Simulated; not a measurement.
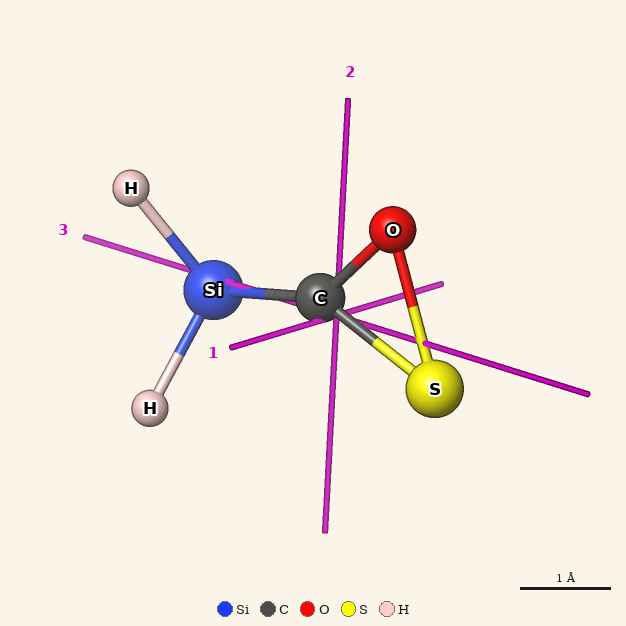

The three principal axes of inertia are drawn and numbered. Atoms fade into the background with distance from the viewer. The geometry was computed by an optimisation with PBE-D4/def2-SVP. No frequency run is at hand to confirm it as a minimum. Masses are those of the most abundant isotopes; constants are for the rigid equilibrium geometry.

Which line is the a axis (least moment of inertia), which b and which c?

Answer. a is line 3, b is line 2, c is line 1; the moments are 36.3, 191, 224 u Å².

What kind of rotor is it, and what are its rotational constants in cm⁻¹?

Answer. An asymmetric top (C1): A = 0.465, B = 0.0885, C = 0.0751 cm⁻¹. Ray's parameter κ is −0.93, close to the prolate limit.

Cost: the calculation behind this (6 atoms in its input) took 13 s of wall time on 2 threads of Arm Neoverse V2. The host was shared, so the time is rough. The program was a development build.
